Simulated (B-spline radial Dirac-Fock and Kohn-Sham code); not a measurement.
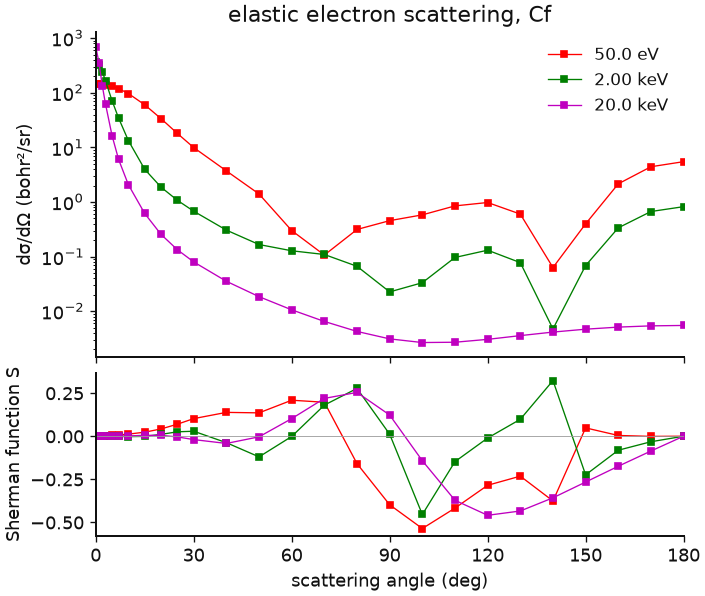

Differential cross section for elastic electron scattering and the Sherman function against angle at 50.0 eV, 2.00 keV and 20.0 keV, computed at the marked angles. The figure is for neutral Cf. Computed with a B-spline radial atomic code: Dirac partial waves in the static Dirac–Fock field with Furness–McCarthy exchange, no polarisation or absorption.

### By what factor does the cross section at 50.0 eV drop from 0° to 180°?

From 147 to 5.5 bohr²/sr, a factor of 27. The model is rough under about 200 eV.

### What does this calculation give for the integrated and first transport cross sections at 50.0 eV, and for the share scattered backwards?

48.9 and 11.8 bohr²; 11 % goes into the backward hemisphere.
